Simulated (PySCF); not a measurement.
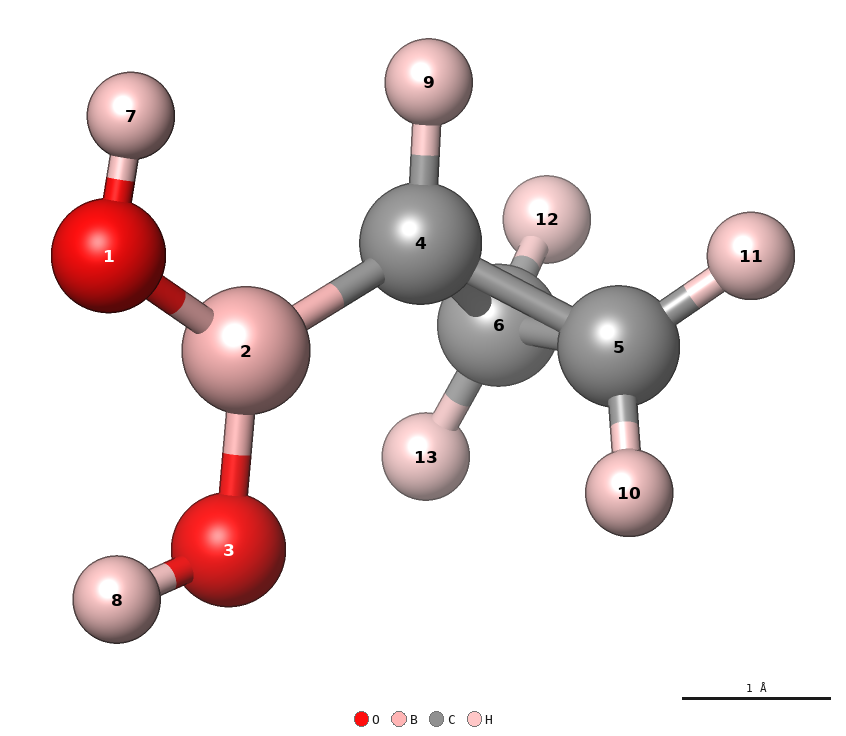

Orthographic view. Depth is shown by fading: the farther an atom, the more it takes the colour of the background. The computed structure is the end point of a PBE0-D3(BJ)/def2-SVP optimisation. No frequency run is at hand to confirm it as a minimum.

Give the geometry as a Z-matrix, atoms in numerical order, with these reference atoms: 2 to 1; 3 to 2, 1; 4 to 2, 3, 1; 5 to 4, 2, 3; 6 to 5, 4, 2; 7 to 1, 2, 3; 8 to 3, 2, 1; 9 to 4, 6, 5; 10 to 5, 6, 4; 11 to 5, 10, 6; 12 to 6, 5, 10; 13 to 6, 12, 5.

```
O  
B    1   1.369
O    2   1.362   1   117.7
C    2   1.560   3   118.8   1   179.7
C    4   1.517   2   118.6   3   -36.7
C    5   1.485   4    60.6   2   108.3
H    1   0.961   2   112.7   3  -179.9
H    3   0.963   2   111.4   1    -0.4
H    4   1.096   6   114.9   5   105.0
H    5   1.093   6   118.1   4   107.1
H    5   1.093  10   114.6   6  -146.9
H    6   1.093   5   118.4  10  -145.5
H    6   1.093  12   114.7   5  -146.7
```

Time and hardware: the PBE0-D3(BJ)/def2-SVP geometry optimisation behind this (13 atoms in its input) needed 34 s on one thread of Arm Neoverse V1, with a peak memory of 0.5 GiB. The host was shared with other jobs.
